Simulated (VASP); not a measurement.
# A vacancy on the Cu site in Cu, part 2 of 3

How easily does a vacancy on the Cu site form in Cu? The host is relaxed first, then a supercell is run with and without the defect.

VASP 6.6.1; PBEsol; plane waves and PAW (Cu).

So far. Step 2 (Relaxing the host crystal): The run ended after 3 ionic steps, 0.008 eV below its first step, once forces and stress met EDIFFG = -0.02.

## 3. The supercell without the defect

System of this step: Cu. It takes space group Fm-3m (No. 225, cubic). The conventional cell has a = 3.564 Å, b = 3.564 Å, c = 3.564 Å, α = 90.00°, β = 90.00°, γ = 90.00°. Nearest to Cu lie 12 Cu at 2.52 Å.

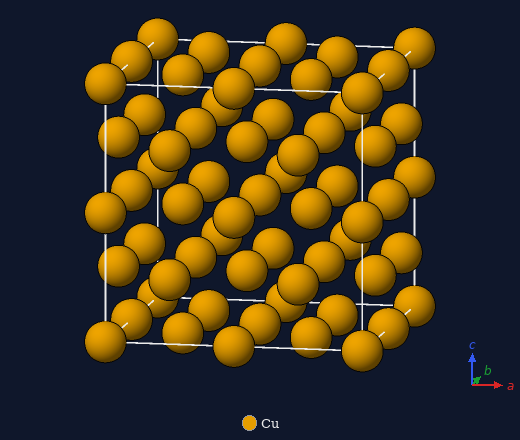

The cell of this step (copper orange). Some periodic images of atoms are drawn too.

The same cell, mesh and cutoff without the defect give the energy to subtract and, in a gapped host, the band edges to count from, so that most errors cancel.

INCAR reads:

```
SYSTEM = Cu
PREC = Normal
ENCUT = 300
EDIFF = 1E-05
NELM = 120
ISMEAR = 1
SIGMA = 0.2
LREAL = Auto
ALGO = Fast
GGA = PS
NBANDS = 208
LASPH = .TRUE.
LORBIT = 11
LWAVE = .FALSE.
LCHARG = .FALSE.
KPAR = 4
NCORE = 2
```

POSCAR reads:

```
Cu
1.0
    7.1271071748      0.0000000000      0.0000000000
    0.0000000000      7.1271071748      0.0000000000
    0.0000000000      0.0000000000      7.1271071748
Cu
32
Direct
    0.5000000000      0.0000000000      0.0000000000
    0.7500000000      0.2500000000      0.0000000000
    0.7500000000      0.0000000000      0.2500000000
    0.0000000000      0.0000000000      0.0000000000
    0.2500000000      0.2500000000      0.0000000000
    0.5000000000      0.5000000000      0.0000000000
    0.7500000000      0.7500000000      0.0000000000
    0.2500000000      0.0000000000      0.2500000000
    0.5000000000      0.2500000000      0.2500000000
    0.7500000000      0.5000000000      0.2500000000
    0.5000000000      0.0000000000      0.5000000000
    0.7500000000      0.2500000000      0.5000000000
    0.7500000000      0.0000000000      0.7500000000
    0.0000000000      0.5000000000      0.0000000000
    0.2500000000      0.7500000000      0.0000000000
    0.0000000000      0.2500000000      0.2500000000
    0.2500000000      0.5000000000      0.2500000000
    0.5000000000      0.7500000000      0.2500000000
    0.0000000000      0.0000000000      0.5000000000
    0.2500000000      0.2500000000      0.5000000000
    0.5000000000      0.5000000000      0.5000000000
    0.7500000000      0.7500000000      0.5000000000
    0.2500000000      0.0000000000      0.7500000000
    0.5000000000      0.2500000000      0.7500000000
    0.7500000000      0.5000000000      0.7500000000
    0.0000000000      0.7500000000      0.2500000000
    0.0000000000      0.5000000000      0.5000000000
    0.2500000000      0.7500000000      0.5000000000
    0.0000000000      0.2500000000      0.7500000000
    0.2500000000      0.5000000000      0.7500000000
    0.5000000000      0.7500000000      0.7500000000
    0.0000000000      0.7500000000      0.7500000000
```

KPOINTS reads:

```
Automatic mesh
0
Monkhorst-Pack
5 5 5
0 0 0
```

PAW data sets: Cu (PBE family, release 64).

The run is started by

```sh
$ mpirun -np 8 vasp_std
```

The program printed:

```text
[banner, memory and clock lines left out]
running    8 mpi-ranks, on    1 nodes
 distrk:  each k-point on    2 cores,    4 groups
 distr:  one band on    2 cores,    1 groups

 POSCAR found type information on POSCAR Cu
 POSCAR found :  1 types and      32 ions
 [... a notice as in an earlier step ...]

 LDA part: xc-table for (Slater+PW92), standard interpolation
 POSCAR, INCAR and KPOINTS ok, starting setup
 FFT: planning ... GRIDC
 FFT: planning ... GRID_SOFT
 FFT: planning ... GRID
 WAVECAR not read
 entering main loop
       N       E                     dE             d eps       ncg     rms          rms(c)
DAV:   1     0.316812936485E+04    0.31681E+04   -0.96096E+04  4160   0.199E+03
DAV:   2     0.375607262745E+03   -0.27925E+04   -0.27101E+04  4160   0.491E+02
DAV:   3    -0.138983258922E+03   -0.51459E+03   -0.47014E+03  4160   0.243E+02
DAV:   4    -0.172337353942E+03   -0.33354E+02   -0.32283E+02  4464   0.860E+01
DAV:   5    -0.173062802702E+03   -0.72545E+00   -0.72394E+00  4512   0.146E+01    0.476E+01
RMM:   6    -0.148010393908E+03    0.25052E+02   -0.35683E+02  4329   0.107E+02    0.233E+01
RMM:   7    -0.137854519706E+03    0.10156E+02   -0.71797E+01  4285   0.510E+01    0.440E+00
RMM:   8    -0.137860133649E+03   -0.56139E-02   -0.45183E+00  4492   0.441E+00    0.566E-01
RMM:   9    -0.137862186078E+03   -0.20524E-02   -0.37564E-01  4648   0.328E+00    0.293E-01
RMM:  10    -0.137867346745E+03   -0.51607E-02   -0.70701E-02  4974   0.622E-01    0.150E-01
RMM:  11    -0.137867376825E+03   -0.30080E-04   -0.78076E-03  5199   0.302E-01    0.783E-02
RMM:  12    -0.137867533483E+03   -0.15666E-03   -0.26747E-03  4986   0.136E-01    0.195E-02
RMM:  13    -0.137867546292E+03   -0.12809E-04   -0.15668E-04  4254   0.351E-02    0.155E-02
RMM:  14    -0.137867541161E+03    0.51309E-05   -0.32636E-05  3064   0.253E-02
   1 F= -.13786754E+03 E0= -.13786517E+03  d E =-.711918E-02
```

The job ended after 39 s (8 MPI ranks of Intel Xeon 6975P-C (Granite Rapids), shared host; peak memory 1.8 GiB).

Parts of OUTCAR (step 3):

```text
  LATTYP: Found a simple cubic cell.
 ALAT       =     7.1271071748

The static configuration has the point symmetry O_h .

 Found     10 irreducible k-points:

   k-points           NKPTS =     10   k-points in BZ     NKDIM =     10   number of bands    NBANDS=    208

   dimension x,y,z NGX =    30 NGY =   30 NGZ =   30
   dimension x,y,z NGXF=    60 NGYF=   60 NGZF=   60

   ENCUT  =  300.0 eV  22.05 Ry    4.70 a.u.  10.07 10.07 10.07*2*pi/ulx,y,z

   NELECT =     352.0000    total number of electrons

 E-fermi :   7.8608

 k-point     1 :       0.0000    0.0000    0.0000
  band No.  band energies     occupation
    ...
    179       7.6463      2.06222
    180       7.6463      2.06222
    181       7.6464      2.06220
    182       7.6464      2.06220
    183       7.6464      2.06220
    184       9.3637     -0.00000
    185       9.3637     -0.00000
    186       9.3637     -0.00000
    187      11.8965      0.00000
    188      11.8966      0.00000
    ...

 k-point     2 :       0.2000    0.0000    0.0000
  band No.  band energies     occupation
    ...
    175       7.0857      2.00000
    176       7.6253      2.07019
    177       7.6253      2.07019
    178       7.6253      2.07019
    179       7.6253      2.07018
    180       8.5130     -0.00004
    181       8.5130     -0.00004
    182       8.5130     -0.00004
    183       8.5130     -0.00004
    184       8.6566     -0.00000
    ...

  Total       -5.7554354     -5.7554354     -5.7554354      0.0000000      0.0000000     -0.0000000
  in kB      -25.4711699    -25.4711699    -25.4711699      0.0000000      0.0000000     -0.0000000
  external PRESSURE =     -25.4711699 kB  Pullay stress =       0.0000000 kB

  energy-cutoff  :      300.00
  volume of cell :      362.03
      direct lattice vectors                 reciprocal lattice vectors
     7.127107175  0.000000000  0.000000000     0.140309382  0.000000000  0.000000000
     0.000000000  7.127107175  0.000000000     0.000000000  0.140309382  0.000000000
     0.000000000  0.000000000  7.127107175     0.000000000  0.000000000  0.140309382

 POSITION                                       TOTAL-FORCE (eV/Angst)
 -----------------------------------------------------------------------------------
      3.56355      0.00000      0.00000         0.000000     -0.000000      0.000000
      5.34533      1.78178      0.00000        -0.000000     -0.000000      0.000000
      5.34533      0.00000      1.78178         0.000000     -0.000000     -0.000000
      0.00000      0.00000      0.00000         0.000000      0.000000     -0.000000
      1.78178      1.78178      0.00000        -0.000000     -0.000000     -0.000000
      3.56355      3.56355      0.00000         0.000000      0.000000     -0.000000
      5.34533      5.34533      0.00000         0.000000      0.000000     -0.000000
      1.78178      0.00000      1.78178        -0.000000      0.000000      0.000000
      3.56355      1.78178      1.78178        -0.000000      0.000000      0.000000
      5.34533      3.56355      1.78178         0.000000     -0.000000     -0.000000
      3.56355      0.00000      3.56355        -0.000000      0.000000      0.000000
      5.34533      1.78178      3.56355        -0.000000     -0.000000      0.000000
      5.34533      0.00000      5.34533        -0.000000      0.000000      0.000000
      0.00000      3.56355      0.00000         0.000000      0.000000     -0.000000
      1.78178      5.34533      0.00000        -0.000000      0.000000     -0.000000
      0.00000      1.78178      1.78178         0.000000     -0.000000      0.000000
      1.78178      3.56355      1.78178         0.000000      0.000000      0.000000
      3.56355      5.34533      1.78178        -0.000000     -0.000000      0.000000
      0.00000      0.00000      3.56355         0.000000     -0.000000     -0.000000
      1.78178      1.78178      3.56355        -0.000000     -0.000000      0.000000
      3.56355      3.56355      3.56355        -0.000000      0.000000      0.000000
      5.34533      5.34533      3.56355         0.000000      0.000000      0.000000
      1.78178      0.00000      5.34533         0.000000      0.000000     -0.000000
      3.56355      1.78178      5.34533        -0.000000      0.000000      0.000000
      5.34533      3.56355      5.34533         0.000000      0.000000      0.000000
      0.00000      5.34533      1.78178        -0.000000     -0.000000     -0.000000
      0.00000      3.56355      3.56355         0.000000     -0.000000     -0.000000
      1.78178      5.34533      3.56355         0.000000      0.000000      0.000000
      0.00000      1.78178      5.34533         0.000000      0.000000      0.000000
      1.78178      3.56355      5.34533        -0.000000      0.000000     -0.000000
      3.56355      5.34533      5.34533         0.000000      0.000000     -0.000000
      0.00000      5.34533      5.34533         0.000000      0.000000      0.000000
 -----------------------------------------------------------------------------------
    total drift:                                0.000000      0.000000      0.000000

  FREE ENERGIE OF THE ION-ELECTRON SYSTEM (eV)
  ---------------------------------------------------
  free  energy   TOTEN  =      -137.8675411610 eV

  energy  without entropy=     -137.8604219835  energy(sigma->0) =     -137.86516810

 total charge
# of ion       s       p       d       tot
------------------------------------------
    1        0.465   0.418   9.173  10.056
    2        0.465   0.418   9.173  10.056
    3        0.465   0.418   9.173  10.056
    4        0.465   0.418   9.173  10.056
    5        0.465   0.418   9.173  10.056
    6        0.465   0.418   9.173  10.056
    7        0.465   0.418   9.173  10.056
    8        0.465   0.418   9.173  10.056
    9        0.465   0.418   9.173  10.056
   10        0.465   0.418   9.173  10.056
   11        0.465   0.418   9.173  10.056
   12        0.465   0.418   9.173  10.056
   13        0.465   0.418   9.173  10.056
   14        0.465   0.418   9.173  10.056
   15        0.465   0.418   9.173  10.056
   16        0.465   0.418   9.173  10.056
   17        0.465   0.418   9.173  10.056
   18        0.465   0.418   9.173  10.056
   19        0.465   0.418   9.173  10.056
   20        0.465   0.418   9.173  10.056
   21        0.465   0.418   9.173  10.056
   22        0.465   0.418   9.173  10.056
   23        0.465   0.418   9.173  10.056
   24        0.465   0.418   9.173  10.056
   25        0.465   0.418   9.173  10.056
   26        0.465   0.418   9.173  10.056
   27        0.465   0.418   9.173  10.056
   28        0.465   0.418   9.173  10.056
   29        0.465   0.418   9.173  10.056
   30        0.465   0.418   9.173  10.056
   31        0.465   0.418   9.173  10.056
   32        0.465   0.418   9.173  10.056
--------------------------------------------------
tot         14.877  13.373 293.526 321.777

[... 1 part as in an earlier step ...]

[... 7 further parts left out ...]
```

Numbers from this step:

```
electronic cycles       : 14
electrons               : 352
free energy (TOTEN)     : -137.8675 eV
energy at zero smearing : -137.8652 eV
Fermi energy            : 7.861 eV
```

At this cutoff and mesh the cell shows a pressure of -2.5 GPa, where the relaxation had removed it: an error of the smaller basis, which host and defect cells share.

The host is treated as a metal, as its relaxation found a gap under 0.3 eV or none, and only the neutral defect is run.

(Part 2 of 3 ends here.)

[Lines on the potential files, build, host, timing and source positions are cut from VASP's logs without a mark.]

[Logs are printed without paths, hosts, clocks, repeated set-up lines and the standing remarks that a program may print on its own settings, such as how far it seeks lower states.]

[Hosts, paths, dates, database ids (printed as entryN), source tags and the programs' standing remarks are cut or masked in the printed files.]

[Runs that stopped without an error message from VASP are left out.]

[In band tables of VASP the shares of atoms and orbitals are scaled to a sum of 1 inside the atoms' spheres.]
